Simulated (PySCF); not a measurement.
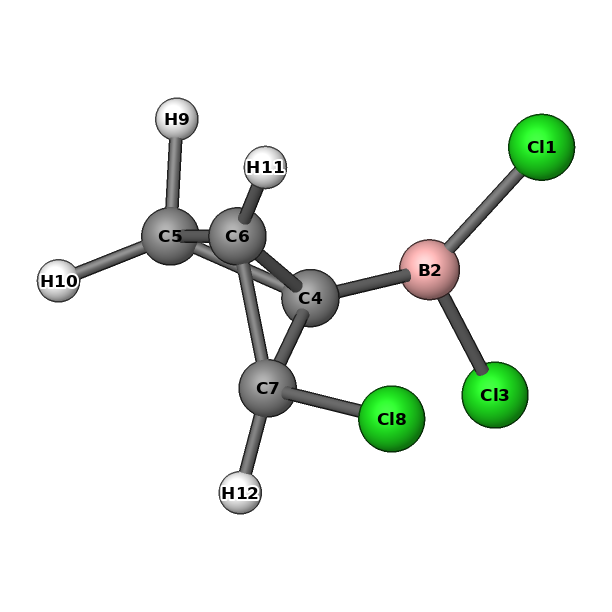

The questions are on isotropic NMR shieldings of the C atoms. Geometry: a frame of a GFN2-xTB molecular-dynamics simulation, not a minimum. Level of theory: GIAO PBE0/pcSseg-1 NMR shielding, non-relativistic, gas phase (PySCF 2.14.0).

List the isotropic NMR shieldings of the C atoms.

| atom | σ (ppm) |
| --- | --- |
| C4 | 174.5 |
| C5 | 153.3 |
| C6 | 144.7 |
| C7 | 117.4 |

The PBE0/pcSseg-1 NMR shielding run behind this (12 atoms in its input) needed 60 s on one thread (processor not recorded).
